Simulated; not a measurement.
# Simulated STM of Ag(110)-(1x3)-F, longbridge site, part 3 of 3

Aim: Tersoff-Hamann images and vacuum spectra of Ag(110)-(1x3)-F, longbridge site.

Plane-wave DFT, PBE-D3(BJ), built-in PAW (the session's first sound run).

So far, work function, upper face (eV): step 2 (relaxation) 4.84; step 3 (band densities for the images) 4.83.

### 4. The same run with other settings

Level of this step: plane-wave DFT, PBE-D3(BJ), built-in PAW; Tersoff-Hamann images.

A run with a changed input: it repeats the earlier run that gave the images with kpoints.mp_grid.grid from [6, 20, 1] to [2, 5, 1]; its output block differs too.

input.yaml

```yaml
crystal:
  lattice:
    - [12.27, 0.0, 0.0]
    - [0.0, 2.8920667351, 0.0]
    - [0.0, 0.0, 23.2841334701]
  atoms:
    - { symbol: Ag, position: [1.7e-09, 0.0, 0.3650554577] }
    - { symbol: Ag, position: [0.3333333317, 0.0, 0.3650554577] }
    - { symbol: Ag, position: [0.6666666667, 0.0, 0.3650554577] }
    - { symbol: Ag, position: [0.1666666667, 0.5, 0.4271592662] }
    - { symbol: Ag, position: [0.5000000017, 0.5, 0.4271592662] }
    - { symbol: Ag, position: [0.8333333317, 0.5, 0.4271592662] }
    - { symbol: Ag, position: [-0.0010216179, 0.0, 0.4900874466] }
    - { symbol: Ag, position: [0.3343549513, 0.0, 0.4900874466] }
    - { symbol: Ag, position: [0.6666666667, 0.0, 0.4887873736] }
    - { symbol: Ag, position: [0.1666666667, 0.5, 0.5506594577] }
    - { symbol: Ag, position: [0.5014278354, 0.5, 0.5531576919] }
    - { symbol: Ag, position: [0.8319054979, 0.5, 0.5531576919] }
    - { symbol: Ag, position: [-0.0079269987, 0.0, 0.6131123439] }
    - { symbol: Ag, position: [0.341260332, 0.0, 0.6131123439] }
    - { symbol: Ag, position: [0.6666666667, 0.0, 0.6122368066] }
    - { symbol: F, position: [0.1666666667, 0.0, 0.6457361377] }
kpoints:
  mp_grid: { grid: [2, 5, 1] }
hamiltonian:
  xc: pbe
  dispersion: d3bj
scf:
  occupations: { method: fermi_dirac, width: 0.05 }
  convergence: { dr2_threshold: 1.0e-09 }
  n_extra_bands: 31
efield:
  axis: 3
  dipole_correction: true
  ramp_position: 0.97
  ramp_width: 0.06
output:
  band_densities: [{ e_range: [-0.4, 0] }, { e_range: [0, 0.4] }]
  write_potential: true
  write_density: true
  volumetric_format: npy
basis:
  ecutwfc: "600 eV"
```

On the command line:

```sh
dft run input.yaml --threads 4 --pin off --max-ram 12288MiB --backend cpu --events-out ev --progress --plain --runs-dir out
```

Numbers of over 12 decimals in the logs are rounded to 6 here.

Output:

```text
[...]
Crystal: 16 atoms, lattice volume = 826.253 Å³
Basis set: ecut = 600 eV, 27539 PW (Γ)
Bands: 177, of which v1, the nominal top of the filled ones, is band 146 counted from 1 (145 counted from 0)
Symmetry: 4 space group operations
[...]
k-points: 6 of 10
[...]
SCF iter   1: F=—  HF=-114668.647495 eV  |F-HF|=—  |Δ(HF+E_count)|=         —  Δρ=1.62e-3  dr2=1.08e-1  ethr=1.77e-3  p=-0.132 e·Å  D=-2.89e-2 V/Å  ΔV_dip=0.67 eV  dr2_dipole=4.74e-3  V_vac-E_F(+/−)=4.90/4.22 eV  ⟨swp⟩=7.0  Hψ=4324  notcnv=0  defer=45
[...]
SCF iter  11: F=-114668.651480 eV  HF=-114668.651480 eV  |F-HF|=4.95e-10  |Δ(HF+E_count)|=   1.73e-9  Δρ=1.37e-7  dr2=1.78e-10  ethr=1.00e-12  p=-0.134 e·Å  D=-2.93e-2 V/Å  ΔV_dip=0.68 eV  dr2_dipole=1.15e-12  V_vac-E_F(+/−)=5.03/4.35 eV  ⟨swp⟩=16.7  Hψ=4824  notcnv=0
SCF 1 converged in 11 iterations: F = -114668.651480 eV  dr2 = 1.78e-10
[...]
SCF converged after 11 iterations
Free energy (F): -114668.651480 eV
[...]
Internal energy: -114668.611542 eV  (E = F + TS)
E sigma→0 (E₀):  -114668.631511 eV
Entropy (-TS):   -0.039938 eV (-2.496 meV/atom)
Fermi energy:    2.185110 eV
Dipole field:    D = -0.029287 V/Å  (p = -0.133731 e·Å, saw-weighted, corrected)
Work function:   Φ+ = 5.0277 eV   Φ− = 4.3458 eV
[...]
--- Band table (eV; the first three rows and the last of 6) ---
  k-point 0: bands = [... 142 lower, -0.2649, 0.2455, 0.2546, 0.9823, 1.0111, 1.3448, 1.7342, 2.2486, ... 27 higher]
  k-point 1: bands = [... 142 lower, 0.0284, 0.6755, 0.9346, 1.7195, 2.1719, 2.4205, 2.8171, 3.2122, ... 27 higher]
  k-point 2: bands = [... 142 lower, 1.5191, 2.7677, 2.9491, 3.6373, 4.0249, 4.0343, 4.4377, 4.9771, ... 27 higher]
  k-point 5: bands = [... 142 lower, 2.0001, 2.2090, 2.5444, 3.8026, 4.0222, 4.0878, 4.5418, 4.6106, ... 27 higher]
--- Band densities, each state counted as filled ---
  window                                       electrons  max residual (eV)  cut levels
  e_range: [-0.4, 0]                            1.800000             2.7e-6           0
  e_range: [0, 0.4]                             1.400000             1.2e-5           0
```

Elapsed: 77 s, on 4 threads of Arm Neoverse V1, shared host; peak memory 4.7 GiB.

```
                                      quantity  this run  earlier run  difference
                work function, upper face (eV)     5.028        4.829        0.20
                work function, lower face (eV)     4.346        4.170        0.18
                 dipole along the normal (e·Å)   -0.1337      -0.1292     -0.0045
                decay constant at -0.4 V (Å⁻¹)     1.258        1.249      0.0092
corrugation at -0.4 V, setpoint from 3.5 Å (Å)    0.3203       0.3470      -0.027
                decay constant at +0.4 V (Å⁻¹)     1.243        1.249     -0.0059
corrugation at +0.4 V, setpoint from 3.5 Å (Å)     1.641       0.5577         1.1
```

What moves beyond 0.01 in its unit (for the dipole 0.5 % and 5e-5 e·Å, for corrugations under 0.1 Å a tenth of their size): corrugation at +0.4 V, setpoint from 3.5 Å (+1.08 Å), work function, upper face (+0.199 eV), work function, lower face (+0.176 eV), dipole along the normal (-0.0045 e·Å) and corrugation at -0.4 V, setpoint from 3.5 Å (-0.0267 Å).

The change shows in the results, which are not taken further.

### 5. Varying the input: basis.xc_grid = 3 and basis.ecutwfc = "800 eV"

Another changed input: it repeats the earlier run that gave the images with basis.xc_grid to 3 and basis.ecutwfc from 600 eV to 800 eV; its output block differs too.

Changes to input.yaml since step 4:

```diff
@@ -23,3 +23,3 @@
 kpoints:
-  mp_grid: { grid: [2, 5, 1] }
+  mp_grid: { grid: [6, 20, 1] }
 hamiltonian:
@@ -42,2 +42,3 @@
 basis:
-  ecutwfc: "600 eV"
+  ecutwfc: "800 eV"
+  xc_grid: 3
```

Output:

```text
[...]
Crystal: 16 atoms, lattice volume = 826.253 Å³
Basis set: ecut = 800 eV, 42495 PW (Γ), exchange–correlation on 360×81×648 points (27 copies of the dense FFT grid, shifted against one another)
Bands: 177, of which v1, the nominal top of the filled ones, is band 146 counted from 1 (145 counted from 0)
Symmetry: 4 space group operations
[...]
k-points: 44 of 120
[...]
SCF iter   1: F=—  HF=-114668.478941 eV  |F-HF|=—  |Δ(HF+E_count)|=         —  Δρ=1.35e-3  dr2=3.61e-2  ethr=1.77e-3  p=-0.132 e·Å  D=-2.89e-2 V/Å  ΔV_dip=0.67 eV  dr2_dipole=2.46e-5  V_vac-E_F(+/−)=4.74/4.07 eV  ⟨swp⟩=13.4  Hψ=36741  notcnv=0  defer=762
[...]
SCF iter  10: F=-114668.491141 eV  HF=-114668.491141 eV  |F-HF|=9.46e-10  |Δ(HF+E_count)|=   1.60e-9  Δρ=1.44e-7  dr2=2.11e-10  ethr=1.00e-12  p=-0.129 e·Å  D=-2.83e-2 V/Å  ΔV_dip=0.66 eV  dr2_dipole=4.57e-13  V_vac-E_F(+/−)=4.83/4.17 eV  ⟨swp⟩=27.5  Hψ=35521  notcnv=0
SCF 1 converged in 10 iterations: F = -114668.491141 eV  dr2 = 2.11e-10
[...]
SCF converged after 10 iterations
Free energy (F): -114668.491141 eV
[...]
Internal energy: -114668.455415 eV  (E = F + TS)
E sigma→0 (E₀):  -114668.473278 eV
Entropy (-TS):   -0.035726 eV (-2.233 meV/atom)
Fermi energy:    2.364002 eV
Dipole field:    D = -0.028310 V/Å  (p = -0.129268 e·Å, saw-weighted, corrected)
Work function:   Φ+ = 4.8288 eV   Φ− = 4.1697 eV
[...]
--- Band table (eV; the first three rows and the last of 44) ---
  k-point 0: bands = [... 142 lower, -0.2598, 0.2685, 0.2688, 0.9805, 1.0354, 1.3766, 1.7415, 2.2718, ... 27 higher]
  k-point 1: bands = [... 142 lower, -0.1591, 0.2107, 0.3410, 1.0324, 1.1382, 1.4661, 1.8303, 2.3466, ... 27 higher]
  k-point 2: bands = [... 142 lower, 0.0604, 0.1231, 0.4803, 1.1812, 1.4045, 1.7068, 2.0714, 2.5538, ... 27 higher]
  k-point 43: bands = [... 142 lower, 2.4599, 2.9607, 3.2226, 3.5000, 3.7021, 3.8676, 3.9934, 4.8218, ... 27 higher]
--- Band densities, each state counted as filled ---
  window                                       electrons  max residual (eV)  cut levels
  e_range: [-0.4, 0]                            1.650000             3.5e-6           0
  e_range: [0, 0.4]                             1.800000             1.9e-5           0
```

Run time: 13 min. Hardware: 4 threads; peak memory 9.6 GiB; 53 min of CPU time.

This step gave:

```
energy at zero smearing        : -114668.4733 eV
dipole along the normal        : -0.1293 e·Å
decay constant at -0.4 V       : 1.248 Å⁻¹
decay constant at +0.4 V       : 1.248 Å⁻¹
step between the vacuum levels : 0.6592 eV
```

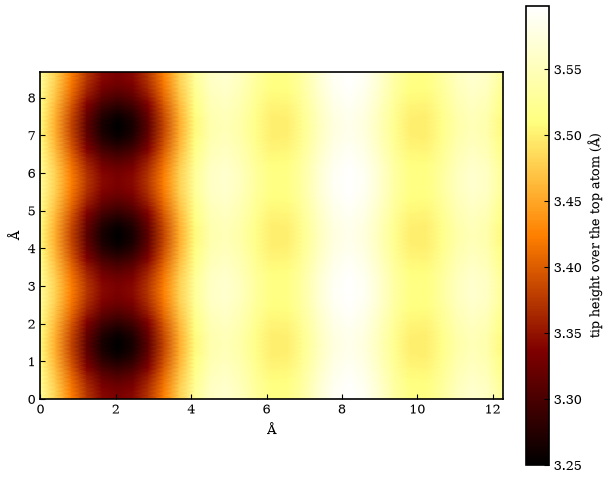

Tip height over the top atom over a1 and a2. Constant current at the density 2.135e-06 e/Å^3, sample bias -0.4 V. The cell is repeated, with its origin at the lower left corner.

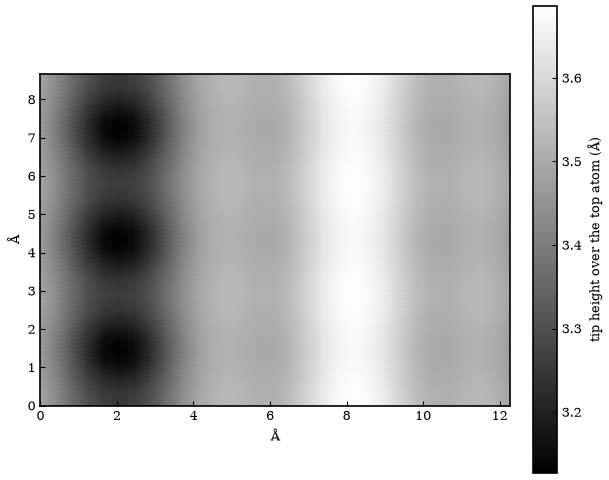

Tip height over the top atom over a1 and a2. Constant current at the density 2.231e-06 e/Å^3, sample bias +0.4 V. The cell is repeated, with its origin at the lower left corner.

```
                                      quantity  this run  earlier run  difference
                work function, upper face (eV)     4.829        4.829      8.5e-5
                work function, lower face (eV)     4.170        4.170     -8.7e-5
                 dipole along the normal (e·Å)   -0.1293      -0.1292     -3.4e-5
                decay constant at -0.4 V (Å⁻¹)     1.248        1.249     -6.9e-4
corrugation at -0.4 V, setpoint from 3.5 Å (Å)    0.3482       0.3470      0.0012
                decay constant at +0.4 V (Å⁻¹)     1.248        1.249     -7.0e-4
corrugation at +0.4 V, setpoint from 3.5 Å (Å)    0.5592       0.5577      0.0015
```

Nothing in the table moves by 0.01 in its unit (for the dipole 0.5 % and 5e-5 e·Å).

### 6. Summary of results

```json
{
  "work function": "4.83 eV",
  "filled states, sample bias -0.05 V, setpoint the mean density at 3.5 Å": "corrugation 0.31 Å, highest over Ag",
  "filled states, sample bias -0.4 V, setpoint the mean density at 3.5 Å": "corrugation 0.35 Å, highest over Ag",
  "filled states, sample bias -1.2 V, setpoint the mean density at 3.5 Å": "corrugation 0.51 Å, highest over Ag",
  "empty states, sample bias +0.05 V, setpoint the mean density at 3.5 Å": "corrugation 1.3 Å, highest over Ag",
  "empty states, sample bias +0.4 V, setpoint the mean density at 3.5 Å": "corrugation 0.56 Å, highest over Ag",
  "empty states, sample bias +1.2 V, setpoint the mean density at 3.5 Å": "corrugation 1.1 Å, highest over Ag"
}
```

**Reading.** The bright spots lie over Ag in the filled states and over Ag in the empty states, with corrugations from 0.31 to 1.3 Å. Between 3 and 5 Å the density falls as exp(−2κz) with κ from 1.05 to 1.26 Å⁻¹, so the current drops by a factor of 8.1 to 12 per ångström. Windows of 0.1 eV or less hold few states of the mesh, so their images are sensitive to sampling. The Tersoff-Hamann model takes an s-wave tip and leaves out forces between tip and sample. The in-plane cell was held at the value typed in, not relaxed. Spin-orbit coupling is left out, which matters for the bands of elements this heavy.

[Logs are printed without paths, hosts, clocks, repeated set-up lines and the standing remarks that a program may print on its own settings, such as how far it seeks lower states.]

[Hosts, paths, dates, database ids (printed as entryN), source tags and the programs' standing remarks are cut or masked in the printed files.]
